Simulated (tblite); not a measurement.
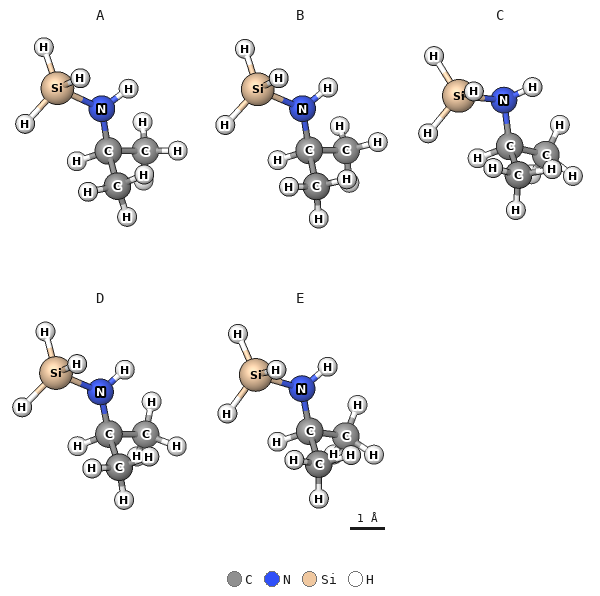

5 geometries from one relaxation of C₃H₁₁NSi (charge +1, multiplicity 2), in shuffled order. Style: ball-and-stick. Shown from a free direction.

Level of theory: tblite, GFN2-xTB geometry optimisation, gas phase. 

> Order the frames from highest to lowest energy.

C, E, D, A, B. They are steps 0, 12, 43, 57, 94, at +0.926 eV, +0.181 eV, +0.064 eV, +0.027 eV relative to the last. After 94 geometry steps the energy has fallen by 0.926 eV. An H atom moves most after the best rigid fit: 1.04 Å. Largest moves by element: H 1.04 Å, N 0.41 Å, C 0.36 Å, Si 0.22 Å. Near-neighbour distances that change, for instance: N–Si 1.806 → 1.762 Å, C–H 1.130 → 1.086 Å, C–N 1.450 → 1.409 Å, C–C 1.486 → 1.512 Å. Among the angles between lasting bonds that change: C–N–Si 108.5° → 129.7°, N–Si–H 113.0° → 102.9°, H–Si–H 107.1° → 116.1°. Among other motions, groups turn about C–C by about 50°.

The GFN2-xTB geometry optimisation behind this (16 atoms in its input) took 0.54 s on one thread of Arm Neoverse V1, with a peak memory of 0.17 GiB. The host was shared with other jobs.
